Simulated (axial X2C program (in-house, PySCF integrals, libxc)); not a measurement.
**Relativistic diatomic calculation, with input and output: AtC**

AtC. The reference is closed-shell AtC⁺; the roots are the vertical energy changes on adding an electron to it, which gives states of AtC. The distance is the PBE0 minimum at charge 0. Computed at this level: EOM-EA-CCSD, two-component X2C with atomic mean-field Coulomb and Gaunt terms, At dyall-acv3z, C dyall-av3z (cores contracted) (axial X2C program (in-house, PySCF integrals, libxc)).

## Input
```
{"zs": [85, 6], "q": 0, "bas": ["dyall-acv3z", "dyall-av3z"], "r0": 2.22, "eom": "ea", "thr": -1.0, "nmax": 92, "grid": [1, 0.96, 1.045, 0.92, 1.09, 1.15]}
```

The line is the task of a batch: nuclear charges, charge, bases, a first guess of the distance and further settings. This report covers the levels named above. The log is that of the reference distance 2.14 Å.

The run was one of a batch that the task file lists, launched with:
```bash
python <driver script> task.json out
```

## Output
```
two-component X2C + atomic mean field  HF
basis functions 222  fitting functions 1206  grid points 5081
iter        total energy     max residual
   1     -22915.774366968     1.16e+00
   2     -22915.812115162     1.84e-02
   3     -22915.814050091     1.51e-01
   4     -22915.816452370     3.15e-02
   5     -22915.817044505     1.03e-02
   6     -22915.817426906     1.95e-02
   7     -22915.817567695     1.02e-02
   8     -22915.817665429     1.92e-03
   9     -22915.817711276     5.71e-03
  10     -22915.817736011     3.44e-03
  11     -22915.817748582     5.83e-04
  12     -22915.817754633     1.42e-03
  13     -22915.817756449     8.86e-04
  14     -22915.817756682     1.50e-04
  15     -22915.817756697     1.13e-05
  16     -22915.817756698     1.45e-05
  17     -22915.817756698     2.26e-06
  18     -22915.817756698     5.23e-07
converged
one-electron -31481.92863271  Coulomb 8882.58973349  exact exchange -419.61904482  xc functional 0.00000000  nuclear repulsion 126.11232597  atomic mean-field constant -22.97213863
correlated 10  virtual 274  natural virtual 92  E(MP2) -0.251489097  MP2 remainder -0.025156861
iter   CCSD correlation   residual
   1     -0.230855753   2.27e-01
   2     -0.245278146   1.39e-01
   3     -0.253682292   6.17e-02
   4     -0.255078089   2.70e-02
   5     -0.255783866   1.41e-02
   6     -0.255930190   5.18e-03
   7     -0.255930711   2.28e-03
   8     -0.255956213   1.18e-03
   9     -0.255941485   6.92e-04
  10     -0.255952815   3.80e-04
  11     -0.255943541   2.49e-04
  12     -0.255942669   1.72e-04
  13     -0.255939757   1.22e-04
  14     -0.255938418   7.96e-05
  15     -0.255939910   3.84e-05
  16     -0.255940084   1.86e-05
  17     -0.255940148   9.34e-06
  18     -0.255940195   5.36e-06
  19     -0.255940022   2.80e-06
  20     -0.255940024   1.54e-06
(T) -0.01911643083183328  T1 0.0860  D1 0.1536  max T2 0.130
EOM-EA-CCSD roots
2*Omega      energy/Eh   energy/eV  one-particle weight
    1      -0.29435894     -8.0099      0.908
    1      -0.18423131     -5.0132      0.946
    1      -0.12157383     -3.3082      0.976
    1      -0.11331783     -3.0835      0.001
    1      -0.08035749     -2.1866      0.986
    3      -0.28615733     -7.7867      0.919
    3      -0.11066420     -3.0113      0.000
    3      -0.07423276     -2.0200      0.986
    3      -0.06047934     -1.6457      0.062
    5      -0.05761096     -1.5677      0.034
    5      -0.03705617     -1.0083      0.008
    7      -0.01541911     -0.4196      0.000
```

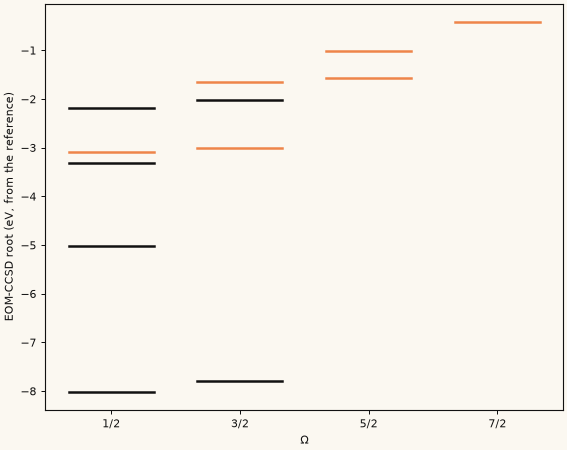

Figure 1. EOM-CCSD roots by Ω at 2.14 Å; roots whose one-particle weight is under 0.8 have the second colour. The lowest has Ω = 1/2 and lies at −8.010 eV, with one-particle weight 0.91. 6 of the 12 roots are less well described at this level.

## Key numbers

| quantity | value |
| --- | --- |
| outcome | converged |
| HF energy of the reference AtC⁺ | −22915.81776 hartree |
| MP2 energy of the reference AtC⁺ | −22916.06925 hartree |
| CCSD energy of the reference AtC⁺ (with the MP2 share of the virtual spinors left out of the coupled-cluster step) | −22916.09885 hartree |
| CCSD(T) energy of the reference AtC⁺ | −22916.11797 hartree |
| T1 diagnostic (spinor form; for a closed shell √2 times the usual value) | 0.086 |
| hardware | 1 thread of Arm Neoverse N1, 16 GiB of memory available, shared host |
| wall time | 27 s |
| peak memory | 0.71 GiB |
